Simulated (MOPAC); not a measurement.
**RM1 run of C12H8 (acenaphthylene)**

What is the vertical ionisation energy of C12H8 (acenaphthylene) at RM1? 

Program for the calculation: MOPAC 23.2.5.

4 further runs of the same task are left out: 4 set aside as unsound or not needed.

### Step 1. The structure to begin with

C12H8 has 20 atoms, charge 0, and is taken as a singlet. SMILES: `C1=Cc2cccc3cccc1c23`. Geometry: optimised at RM1.

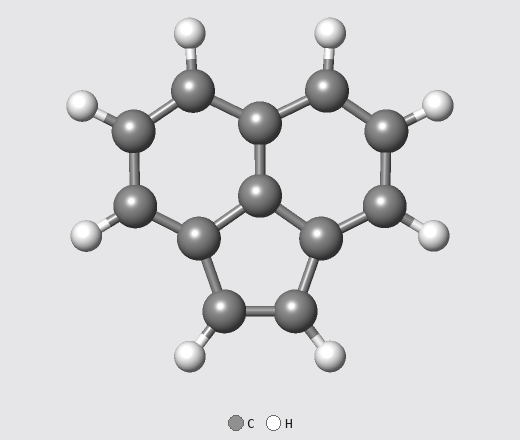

Viewed from a chosen angle; carbon grey, hydrogen white.

### Step 2. Vibrational wavenumbers at RM1

File job.mop:

```
RM1 FORCE THERMO AUX(PRECISION=9) THREADS=1
C12H8 frequencies

C      1.819772 +1    -1.227550 +1    -1.117814 +1
C      0.669591 +1    -1.641668 +1    -1.711402 +1
C     -0.472230 +1    -0.951036 +1    -1.098451 +1
C     -1.822988 +1    -0.949519 +1    -1.262670 +1
C     -2.599961 +1    -0.095183 +1    -0.427068 +1
C     -2.045116 +1     0.718808 +1     0.528296 +1
C     -0.636594 +1     0.733499 +1     0.718131 +1
C      0.120834 +1     1.498625 +1     1.646175 +1
C      1.487115 +1     1.376443 +1     1.682067 +1
C      2.209361 +1     0.502535 +1     0.818115 +1
C      1.504231 +1    -0.239267 +1    -0.078499 +1
C      0.088104 +1    -0.101913 +1    -0.103476 +1
H      2.830766 +1    -1.547370 +1    -1.342134 +1
H      0.562990 +1    -2.363705 +1    -2.512622 +1
H     -2.318114 +1    -1.576833 +1    -2.007130 +1
H     -3.685724 +1    -0.100653 +1    -0.566566 +1
H     -2.671833 +1     1.362012 +1     1.151989 +1
H     -0.401036 +1     2.179448 +1     2.324123 +1
H      2.062989 +1     1.969218 +1     2.400060 +1
H      3.297731 +1     0.445516 +1     0.890711 +1
```

On the command line:

```console
mopac job.mop
```

job.out:

```text
MOPAC v23.2.5
RM1 CALCULATION RESULTS
[...]
           Empirical Formula: C12 H8  =    20 atoms
      MOLECULAR POINT GROUP   :   C2v
[...]
 DIPOLE           X         Y         Z       TOTAL
 POINT-CHG.    -0.000     0.172    -0.000     0.172
 HYBRID         0.000     0.064    -0.000     0.064
 SUM           -0.000     0.236    -0.000     0.236
          GRADIENT NORM =   0.25394
[...]
          ZERO POINT ENERGY     100.277 KCAL/MOL
[...]
 FREQUENCY           158.86         C 10 -- C 11          +8.7% (153.6%)      0.0%
[...]
 FREQUENCY           188.65         C  9 -- C 10          +9.1% (132.2%)      0.0%
[...]
 FREQUENCY          3078.99         C  4 -- H 15         +39.3% ( 63.4%)    100.0%
[...]
 FREQUENCY          3079.49         C 10 -- H 20         +38.4% ( 62.7%)    100.0%
[...]
 FREQUENCY          3135.46         C  2 -- H 14         +47.5% ( 70.9%)    100.0%
[...]
 FREQUENCY          3149.52         C  1 -- H 13         +46.7% ( 70.5%)    100.0%
[...]
   TEMP. (K)   PARTITION FUNCTION   H.O.F.    ENTHALPY  HEAT CAPACITY ENTROPY
                                   KCAL/MOL   CAL/MOLE    CAL/K/MOL  CAL/K/MOL
 298.00  VIB.     0.1645D+02                  3108.3632    27.1783    15.9956
         ROT.     0.3838D+06                   888.2803     2.9808    28.5322
         INT.     0.6314D+07                  3996.6435    30.1591    44.5277
         TRA.     0.1815D+28                  1480.4672     4.9680    40.9677
         TOT.                       67.413    5477.1107    35.1271    85.4954
 200.00  VIB.     0.3561D+01                  1061.7617    14.7311     7.8327
         ROT.     0.2110D+06                   596.1613     2.9808    27.3435
[...]
           FORCE CONSTANT IN CARTESIAN COORDINATES (Millidynes/A)
    ATOM   CHEMICAL       X               Y               Z
   NUMBER   SYMBOL  FORCE CONSTANT  FORCE CONSTANT  FORCE CONSTANT
      1       C       13.023499       10.445731        2.209630
      2       C       13.023189       10.446040        2.209630
      3       C       13.665138       11.229884        2.310080
      4       C       12.559584       10.182956        2.298350
      5       C       11.678886       10.547528        2.315130
      6       C       11.306206       11.393244        2.331914
      7       C       12.386411       12.363531        2.415816
      8       C       11.306324       11.393125        2.331914
      9       C       11.678993       10.547421        2.315130
     10       C       12.559510       10.183030        2.298350
[...]
 * JOB ENDED NORMALLY *
[...]
```

Run time: 0.46 s. Hardware: 1 thread of Arm Neoverse V2, shared host.

### Step 3. The doublet cation: a single-point energy at RM1

File run.mop:

```
RM1 CHARGE=1 1SCF UHF DOUBLET DISP THREADS=1 AUX(PRECISION=6)
C12H8

C 1.819772 1 -1.227550 1 -1.117814 1
C 0.669591 1 -1.641668 1 -1.711402 1
C -0.472230 1 -0.951036 1 -1.098451 1
C -1.822988 1 -0.949519 1 -1.262670 1
C -2.599961 1 -0.095183 1 -0.427068 1
C -2.045116 1 0.718808 1 0.528296 1
C -0.636594 1 0.733499 1 0.718131 1
C 0.120834 1 1.498625 1 1.646175 1
C 1.487115 1 1.376443 1 1.682067 1
C 2.209361 1 0.502535 1 0.818115 1
C 1.504231 1 -0.239267 1 -0.078499 1
C 0.088104 1 -0.101913 1 -0.103476 1
H 2.830766 1 -1.547370 1 -1.342134 1
H 0.562990 1 -2.363705 1 -2.512622 1
H -2.318114 1 -1.576833 1 -2.007130 1
H -3.685724 1 -0.100653 1 -0.566566 1
H -2.671833 1 1.362012 1 1.151989 1
H -0.401036 1 2.179448 1 2.324123 1
H 2.062989 1 1.969218 1 2.400060 1
H 3.297731 1 0.445516 1 0.890711 1
```

On the command line:

```console
mopac run.mop
```

run.out (excerpt; [...] marks lines left out):

```text
MOPAC v23.2.5
RM1 CALCULATION RESULTS
[...]
           Empirical Formula: C12 H8  =    20 atoms
      MOLECULAR POINT GROUP   :   C2v
[...]
     SCF FIELD WAS ACHIEVED
[...]
                              SUM =        254.04001 KCAL/MOL = FINAL HEAT OF FORMATION
          TOTAL ENERGY            =      -1606.07808 EV
          ELECTRONIC ENERGY       =      -8863.64138 EV
          CORE-CORE REPULSION     =       7257.56330 EV
          COSMO AREA              =        182.53 SQUARE ANGSTROMS
          COSMO VOLUME            =        187.83 CUBIC ANGSTROMS
          IONIZATION POTENTIAL    =         13.536780 EV
          ALPHA SOMO LUMO (EV)    =        -13.552 -5.932
          BETA  SOMO LUMO (EV)    =        -13.537 -7.394
          NO. OF ALPHA ELECTRONS  =         28
          NO. OF BETA  ELECTRONS  =         27
          MOLECULAR WEIGHT        =        152.1952         POINT GROUP:  C2v
[...]
                             CARTESIAN COORDINATES
   1    C        1.819772000    -1.227550000    -1.117814000
[...]
              NET ATOMIC CHARGES AND DIPOLE CONTRIBUTIONS
  ATOM NO.   TYPE          CHARGE      No. of ELECS.   s-Pop       p-Pop
    1          C           0.095213        3.9048     1.21168     2.69311
    2          C           0.094949        3.9051     1.21167     2.69338
    3          C          -0.147270        4.1473     1.17412     2.97315
    4          C           0.086482        3.9135     1.18394     2.72958
    5          C          -0.151631        4.1516     1.19066     2.96097
    6          C           0.035518        3.9645     1.18632     2.77817
    7          C          -0.075410        4.0754     1.16107     2.91434
    8          C           0.035404        3.9646     1.18630     2.77830
    9          C          -0.151637        4.1516     1.19065     2.96099
   10          C           0.086517        3.9135     1.18393     2.72956
   11          C          -0.147576        4.1476     1.17409     2.97349
   12          C           0.032539        3.9675     1.16696     2.80050
[...]
 DIPOLE           X         Y         Z       TOTAL
 POINT-CHG.     1.224    -1.412    -1.389     2.328
 HYBRID         0.134    -0.154    -0.152     0.254
 SUM            1.357    -1.566    -1.541     2.583
[...]
                    (S**2)  =    1.098667
[...]
 * JOB ENDED NORMALLY *
[...]
```

It took 0.06 s on 1 thread of Arm Neoverse V2, shared host.

### Step 4. Outcome

At RM1:

| quantity | value |
| --- | --- |
| run 2, RM1: heat of formation | 67.4 kcal/mol |
| run 2, RM1: lowest harmonic wavenumber | 159 cm⁻¹ |
| run 2, RM1: highest harmonic wavenumber | 3150 cm⁻¹ |
| run 2, RM1: zero-point energy | 419.6 kJ/mol |
| doublet cation: total energy | -59.02228 Eh |
| doublet cation: HOMO energy (over α and β) | -13.54 eV |
| doublet cation: LUMO energy (over α and β) | -7.39 eV |
| doublet cation: heat of formation | 254.0 kcal/mol |
| doublet cation: ⟨S²⟩ | 1.099 |
| vertical ionisation energy (to the doublet cation) | 8.093 eV |

**Reading.** The vertical ionisation energy comes to 8.09 eV (781 kJ/mol). All 54 modes (run 2, RM1) are real, so the shape is a minimum at this level. ⟨S²⟩ (doublet cation) is 1.10 where a pure doublet has 0.75: the reference is spin-contaminated.
